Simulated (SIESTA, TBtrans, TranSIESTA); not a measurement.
# Transport through 5 layers of CaO(001) between Pb(100) leads, part 3 of 5

Aim: the current through 5 layers of CaO(001) between Pb(100) leads as the bias grows, with the potential solved under bias. The current runs along the third cell vector; the first and last atoms are layers of the leads.

SIESTA 5.4.2, TranSIESTA 5.4.2 and TBtrans 5.4.2; PBE, numerical atomic orbitals (DZP), PseudoDojo norm-conserving files converted to PSML; Green functions with half-infinite leads (the session's first sound run).

So far. Step 2 (The electrode): SIESTA lists orbital radii in bohr. The longest on the lead's atoms, 7.64 bohr, is 4.04 Å, so two such orbitals overlap up to 8.09 Å; the nearest atoms of layers two apart are 12.82 Å apart. The projectors of the pseudopotentials let the Hamiltonian reach a little farther than the overlap. Step 3 (The junction at zero bias): The open region is not held to a fixed charge; it ends 0.0032 electron over neutrality, which is small.

## (4) T(E) at 0 V

This step: PBE, numerical atomic orbitals (DZP), PseudoDojo norm-conserving files converted to PSML; open system by non-equilibrium Green functions (TBtrans 5.4.2).

T(E) comes from the Green function of the saved Hamiltonian with both leads attached, energy by energy.

Input file TBT.fdf:

```
TS.Voltage 0 eV
%block TBT.k
  14 0 0 0.0
  0 14 0 0.0
  0 0 1 0.0
%endblock TBT.k
%block TBT.Contour.line
  from -1.02 eV to 1.02 eV
  delta 0.04 eV
  method mid-rule
%endblock TBT.Contour.line
TBT.T.Bulk true
TBT.DOS.Gf true
TBT.T.Eig 0
TBT.Elecs.Eta 0.0001 eV
%include DEV.fdf
```

The run is started by

```console
$ OMP_NUM_THREADS=1 mpirun -n 4 tbtrans TBT.fdf > main.tbt0.out
```

The log of the run:

```text
[set-up: chosen lines alone; mixer, timer, moment and ruler lines and repeats of a warning are left out throughout]
                           *  WELCOME TO TBtrans  *
reinit: Reading from file TBT.fdf
reinit: System Label: DEV
tbt: Number of transport k-points = 100
tbt: Electronic temperature (reference)             =  300.0000 K
tbt: No applied bias
tbt:           >> Electrodes <<
tbt: >> Left
tbt:   Chemical shift                               =    0.000000 eV
tbt:   Electronic temperature                       =  300.000000 K
tbt:   Electrode self-energy imaginary Eta          =  0.1000E-03 eV
tbt: >> Right
tbt:   Chemical shift                               =    0.000000 eV
tbt:   Electronic temperature                       =  300.000000 K
tbt:   Electrode self-energy imaginary Eta          =  0.1000E-03 eV
ts:              >> TBtrans contour <<
 Left principal cell is perfect!
 Right principal cell is perfect!
Region (15): [A]-device
  [ 5 -- 19 ]
  [ 1 -- 4 ]
  [ 20 -- 23 ]
  [ 16 -- 19 ]
Region (4): [TRI] device region
tbt: [memory] sum of electrode and sparse: 6.975 MB
tbt: Estimated file size of DEV.TBT.nc: 6.759 MB
[...]
Currents (ensure entire Fermi function window):
Left -> Right, V [V] / I [A]:  0.00000     V /  0.00000     A
Left -> Right, V [V] / P [W]:  0.00000     V /  0.00000     W
```

Run time: 53 s. Hardware: 4 MPI ranks of Arm Neoverse V2, shared host; peak memory 0.18 GiB.

Numbers from this step:

```
transmission at the Fermi level : 0.001369
open channels of the lead       : 1.505
conductance                     : 0.001369 G₀
conductance per area            : 8.38e11 S/m²
thermopower                     : -2.496 μV/K
```

One spin. The transmission by energy, zero at the Fermi level:

| energy (eV) | transmission |
| --- | --- |
| -1.000 | 7.8e-4 |
| -0.880 | 8.3e-4 |
| -0.760 | 8.3e-4 |
| -0.640 | 8.6e-4 |
| -0.520 | 9.5e-4 |
| -0.400 | 0.00110 |
| -0.280 | 0.00119 |
| -0.160 | 0.00149 |
| -0.040 | 0.00135 |
| 0.000 | 0.00137 |
| 0.040 | 0.00139 |
| 0.160 | 0.00146 |
| 0.240 | 0.00231 |
| 0.280 | 0.00161 |
| 0.400 | 0.00184 |
| 0.520 | 0.00229 |
| 0.640 | 0.00291 |
| 0.760 | 0.00382 |
| 0.880 | 0.00523 |
| 1.000 | 0.00754 |

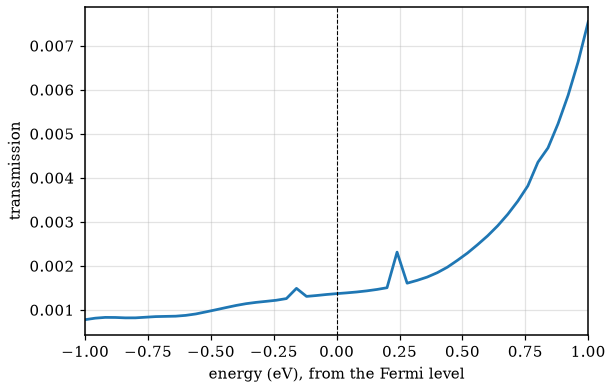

Transmission, plotted against energy.

At the mean Fermi level; k in fractions of b1, b2. Transmission by k, the first 40 of 100 rows:

| k1 | k2 | weight | t |
| --- | --- | --- | --- |
| -0.4286 | 0 | 0.0102 | 1.36e-8 |
| -0.3571 | 0 | 0.0102 | 3.69e-6 |
| -0.2857 | 0 | 0.0102 | 5.09e-5 |
| -0.2143 | 0 | 0.0102 | 2.84e-4 |
| -0.1429 | 0 | 0.0102 | 0.004428 |
| -0.07143 | 0 | 0.0102 | 0.02357 |
| 0 | 0 | 0.005102 | 0.03984 |
| 0.5 | 0 | 0.005102 | 1.31e-15 |
| -0.4286 | 0.07143 | 0.0102 | 1.03e-10 |
| -0.3571 | 0.07143 | 0.0102 | 5.13e-6 |
| -0.2857 | 0.07143 | 0.0102 | 5.36e-5 |
| -0.2143 | 0.07143 | 0.0102 | 2.58e-4 |
| -0.1429 | 0.07143 | 0.0102 | 0.004124 |
| -0.07143 | 0.07143 | 0.0102 | 0.01533 |
| 0 | 0.07143 | 0.0102 | 0.02357 |
| 0.07143 | 0.07143 | 0.0102 | 0.01533 |
| 0.1429 | 0.07143 | 0.0102 | 0.004124 |
| 0.2143 | 0.07143 | 0.0102 | 2.58e-4 |
| 0.2857 | 0.07143 | 0.0102 | 5.36e-5 |
| 0.3571 | 0.07143 | 0.0102 | 5.13e-6 |
| 0.4286 | 0.07143 | 0.0102 | 1.03e-10 |
| 0.5 | 0.07143 | 0.0102 | 5.04e-16 |
| -0.4286 | 0.1429 | 0.0102 | 2.12e-8 |
| -0.3571 | 0.1429 | 0.0102 | 8.75e-6 |
| -0.2857 | 0.1429 | 0.0102 | 6.56e-5 |
| -0.2143 | 0.1429 | 0.0102 | 2.96e-4 |
| -0.1429 | 0.1429 | 0.0102 | 0.002702 |
| -0.07143 | 0.1429 | 0.0102 | 0.004124 |
| 0 | 0.1429 | 0.0102 | 0.004428 |
| 0.07143 | 0.1429 | 0.0102 | 0.004124 |
| 0.1429 | 0.1429 | 0.0102 | 0.002702 |
| 0.2143 | 0.1429 | 0.0102 | 2.96e-4 |
| 0.2857 | 0.1429 | 0.0102 | 6.56e-5 |
| 0.3571 | 0.1429 | 0.0102 | 8.75e-6 |
| 0.4286 | 0.1429 | 0.0102 | 2.12e-8 |
| 0.5 | 0.1429 | 0.0102 | 6.15e-16 |
| -0.4286 | 0.2143 | 0.0102 | 5.60e-15 |
| -0.3571 | 0.2143 | 0.0102 | 8.81e-6 |
| -0.2857 | 0.2143 | 0.0102 | 5.17e-4 |
| -0.2143 | 0.2143 | 0.0102 | 9.66e-6 |

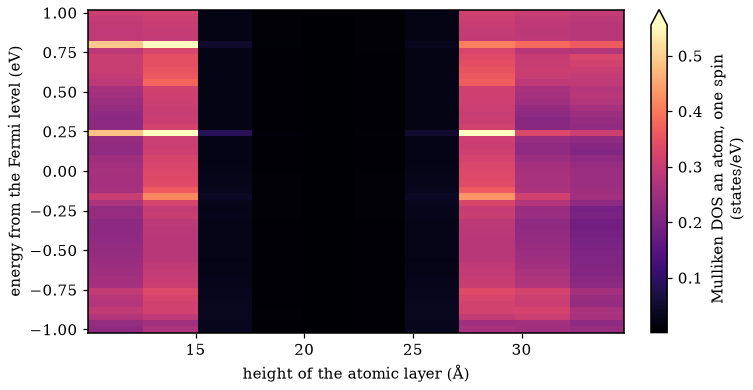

Mulliken DOS an atom, one spin over height of the atomic layer and energy from the Fermi level.

One spin. Open channels of the lead against energy, zero at the Fermi level:

| energy (eV) | open channels of the lead |
| --- | --- |
| -1.000 | 1.18 |
| -0.880 | 1.38 |
| -0.760 | 1.34 |
| -0.640 | 1.38 |
| -0.520 | 1.46 |
| -0.400 | 1.48 |
| -0.280 | 1.52 |
| -0.160 | 1.55 |
| -0.040 | 1.50 |
| 0.000 | 1.50 |
| 0.040 | 1.50 |
| 0.160 | 1.50 |
| 0.280 | 1.50 |
| 0.400 | 1.58 |
| 0.520 | 1.64 |
| 0.640 | 1.76 |
| 0.760 | 1.76 |
| 0.880 | 1.74 |
| 1.000 | 1.78 |

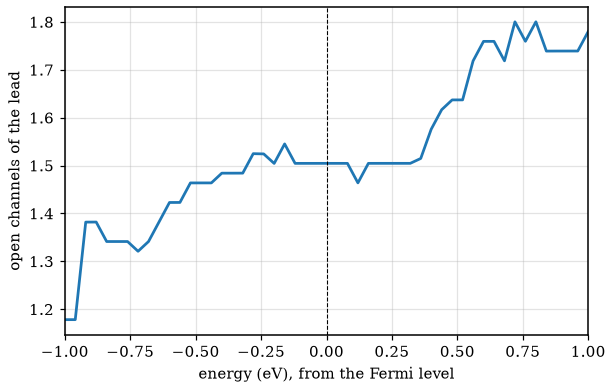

Open channels of the lead, plotted against energy.

The density of states, device has structure finer than the step of the table below, so its rows give means over 0.2 eV, whole bins alone (the curve runs from -1 to 1 eV). Peaks (eV: height): -0.76: 1.68, -0.16: 1.91, 0.24: 3.08, 0.80: 2.47.

One spin; device region. The density of states, device by energy, zero at the Fermi level; means over each step:

| energy (eV) | density of states, device (states/eV) |
| --- | --- |
| -0.8 | 1.61 |
| -0.6 | 1.41 |
| -0.4 | 1.35 |
| -0.2 | 1.58 |
| 0.0 | 1.54 |
| 0.2 | 1.75 |
| 0.4 | 1.46 |
| 0.6 | 1.68 |
| 0.8 | 1.79 |

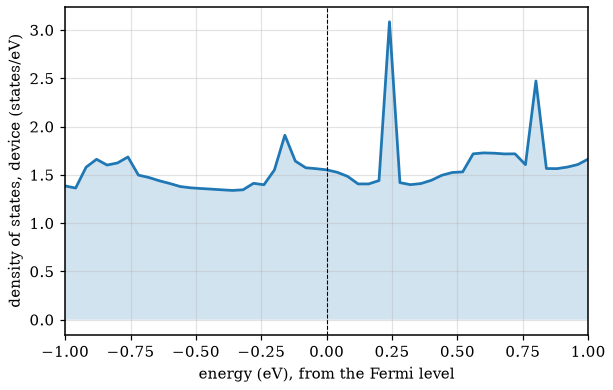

Density of states, device against energy.

The conductance is 0.00137 G0. The thermopower is negative, since T(E) rises through the Fermi level. By hand: With G0 = 2e²/h = 77.48 µS, G = 0.00137 × 77.48 µS = 0.106 µS, a resistance of 9.43 MΩ a cell. Mott's formula S = −(π²k²T/3e) d ln T/dE has the factor 7.33 µV/K × eV at 300 K; T(−0.05 eV) = 0.001344 and T(+0.05 eV) = 0.001391 give a slope of 0.349 per eV and S ≈ -2.55 µV/K, against -2.50 from the full integral. Per area that is a resistance of 1.19 Ω µm². The largest transmission lies at normal incidence, 0.040.

(Continued in part 4 of 5.)

[Logs are printed without paths, hosts, clocks, repeated set-up lines and the standing remarks that a program may print on its own settings, such as how far it seeks lower states.]

[Hosts, paths, dates, database ids (printed as entryN), source tags and the programs' standing remarks are cut or masked in the printed files.]

[The hand estimate by Mott's formula is printed only where it lies within 25 % of the full integral.]
